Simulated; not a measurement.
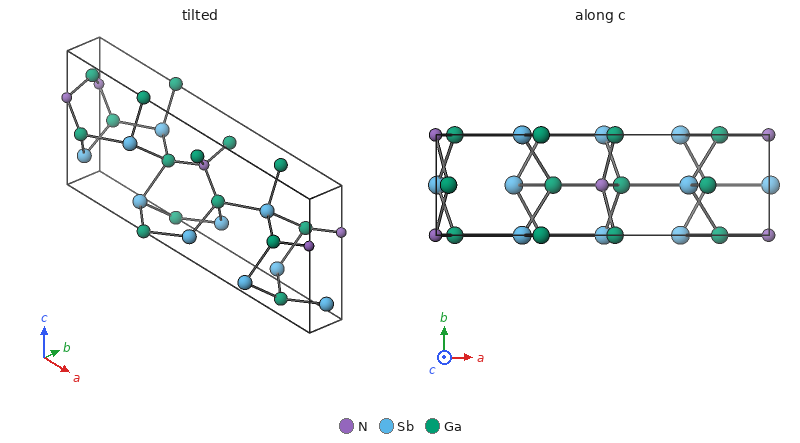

This ball-and-stick model is shown slightly off an axis and along the c axis. Atoms at the boundary of the conventional unit cell (the box) are drawn once for each face, edge or corner they touch.

Ga4Sb3N, space group Cm (No. 8), a = 15.041 Å, b = 4.061 Å, c = 6.934 Å, α = 90.00°, β = 116.29°, γ = 90.00°. It goes back to a structure type filled with these elements by a generator (whether the compound takes this form wasn't checked). Earlier steps of the study may have refined or changed the cell and positions. A calculation with the program used it as input.

This one geometry was computed with an electronic-structure code (DFT, plane waves, PAW) at three levels of theory: PBE with spin-orbit coupling, r2SCAN and PBE. It was relaxed beforehand with r2SCAN.

Which level gives the highest pressure at this volume, and what does that say about its equilibrium volume?

Answer. Highest: PBE with spin-orbit coupling (2.3 GPa) and PBE (2.3 GPa), which points to the largest equilibrium volume. Lowest, with the smallest volume: r2SCAN (0.0 GPa). Levels within 0.5 GPa of each other can't be told apart.

How does the band gap change with the level of theory?

Answer. All levels give a metal.

Collect the results in a table.

Answer.
| level | cutoff (eV) | k-mesh of the run's cell | gap (eV) | pressure (GPa) |
| --- | --- | --- | --- | --- |
| PBE with spin-orbit coupling | 420 | 6×6×4 | metal | 2.3 |
| r2SCAN | 500 | 6×6×4 | metal | 0.0 |
| PBE | 420 | 6×6×4 | metal | 2.3 |

Gaps are taken on the k-mesh, the band path or extra points of each run.

Run times: 3 timed runs behind this (inputs of 8 atoms) took 32 s to 3.1 min of wall time each, on 4 threads of Arm Neoverse V1. Among them: PBE band structure, 32 s; r2SCAN single point, 41 s. Launch command: `dft run input.yaml --threads 4 --pin off --max-ram 6451MiB --backend cpu --events-out ev --progress --plain --runs-dir out`. This isn't a like-for-like benchmark. The hosts were shared, and the program was a development build.
